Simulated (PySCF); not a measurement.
**C$_{5}$HN: spin–spin coupling calculation**

The run: spin–spin coupling calculation of C$_{5}$HN (penta-2,4-diynenitrile), SMILES C#CC#CC#N. Method and program: OLYP/6-31++G** indirect spin-spin coupling, non-relativistic, IEF-PCM dimethylsulfoxide (PySCF 2.14.0).

The geometry comes from this level: GFN2-xTB. It belongs to a series of runs on one base structure; here: solvent dimethylsulfoxide; OLYP/6-31++G**; grid level 4; aux def2-qzvpp-jkfit.

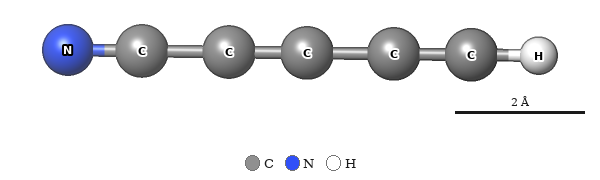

**Figure 1.** The structure (ball-and-stick view, seen at a tilt). Bond lengths as drawn: C–C 1.21 to 1.36 Å, C–H 1.05 Å and C–N 1.15 Å.

**The input**
```
{"job": {"kind": "j", "xc": "OLYP", "basis": "6-31++G**", "solvent": "dimethylsulfoxide", "grid": 4, "scf": {"aux": "def2-qzvpp-jkfit"}}, "charge": 0, "multiplicity": 1}
C     -2.525870     0.391172     0.141031
C     -1.333368     0.207042     0.132525
C      0.000681     0.001275     0.123623
C      1.202962    -0.184122     0.117442
C      2.542074    -0.392289     0.108240
N      3.678990    -0.570801     0.101827
H     -3.562135     0.552627     0.147826
```

The first line tells a small driver script what to run in PySCF; the rest is the geometry in Å.

Hardware: 1 CPU thread, shared host.

Command:
```bash
OMP_NUM_THREADS=1 python <driver script> task.json out
```

**Log**
```
final grid: 186624 points
cycle   1  E = -245.6362441379  dE =  9.557e-01  |g| = 4.275e-01  |ddm| = 1.685e+04
cycle   2  E = -245.5324689973  dE =  1.038e-01  |g| = 7.821e-01  |ddm| = 1.046e+01
cycle   3  E = -245.6591634153  dE = -1.267e-01  |g| = 3.077e-01  |ddm| = 5.638e+00
cycle   4  E = -245.6828876732  dE = -2.372e-02  |g| = 3.920e-02  |ddm| = 1.629e+00
cycle   5  E = -245.6830993234  dE = -2.117e-04  |g| = 3.066e-02  |ddm| = 4.863e-01
cycle   6  E = -245.6833381311  dE = -2.388e-04  |g| = 1.019e-02  |ddm| = 1.307e-01
cycle   7  E = -245.6833627934  dE = -2.466e-05  |g| = 1.946e-03  |ddm| = 2.380e-02
cycle   8  E = -245.6833630449  dE = -2.515e-07  |g| = 1.623e-03  |ddm| = 2.210e-02
cycle   9  E = -245.6833638867  dE = -8.418e-07  |g| = 1.873e-04  |ddm| = 9.926e-03
cycle  10  E = -245.6833638957  dE = -9.056e-09  |g| = 6.235e-05  |ddm| = 1.096e-03
cycle  11  E = -245.6833638967  dE = -1.011e-09  |g| = 6.596e-06  |ddm| = 4.531e-04
cycle  12  E = -245.6833638967  dE =  1.364e-11  |g| = 1.054e-05  |ddm| = 3.399e-04
converged SCF energy = -245.6833638967

Indirect spin-spin couplings (Hz)
  i      j    bonds     total        FC       PSO       DSO        SD
  0 C    1 C    1    180.688   169.925     3.149     0.087     7.527
  0 C    2 C    2      8.648    10.964    -0.468    -0.161    -1.687
  0 C    3 C    3     19.604     8.643     6.501    -0.113     4.573
  0 C    4 C    4     -3.944    -3.717     0.307    -0.053    -0.481
  0 C    5 N    5     -4.395    -1.234    -1.754     0.023    -1.429
  0 C    6 H    1    250.600   251.251    -2.190     0.386     1.154
  1 C    2 C    1    159.389   160.980    -2.826     0.224     1.010
  1 C    3 C    2      9.459    11.345    -0.428    -0.130    -1.328
  1 C    4 C    3      7.220     6.783     0.204    -0.054     0.287
  1 C    5 N    4      1.743     1.427    -0.104     0.026     0.394
  1 C    6 H    2     42.845    39.827     3.820    -1.219     0.417
  2 C    3 C    1    216.713   205.889     3.360     0.164     7.300
  2 C    4 C    2     10.068    10.554     0.404    -0.118    -0.772
  2 C    5 N    3     -8.718    -2.162    -3.979     0.051    -2.627
  2 C    6 H    3      8.528     8.864     0.034    -0.526     0.155
  3 C    4 C    1    156.443   157.891    -2.525     0.257     0.820
  3 C    5 N    2      5.516     3.407     0.877     0.075     1.157
  3 C    6 H    4     -1.820    -3.617     2.067    -0.353     0.082
  4 C    5 N    1     -4.480    -1.835     1.398    -0.013    -4.030
  4 C    6 H    5      2.522     2.389     0.197    -0.186     0.122
  5 N    6 H    6      0.220     0.763    -0.607     0.077    -0.012
```

**Results in brief**

```json
{"quantity": "outcome", "value": "converged"}
{"quantity": "total energy", "value": "−245.683364 hartree"}
{"quantity": "HOMO", "value": "−6.91 eV"}
{"quantity": "LUMO", "value": "−3.00 eV"}
{"quantity": "dipole moment", "value": "6.45 D"}
{"quantity": "wall time", "value": "11 s"}
{"quantity": "peak memory", "value": "0.54 GiB"}
```

**Notes**

Settings chosen away from the usual ones: solvent dimethylsulfoxide; OLYP/6-31++G**; grid level 4; aux def2-qzvpp-jkfit.

Hardware used: one thread of Arm Neoverse V2. The machine was shared with other jobs.
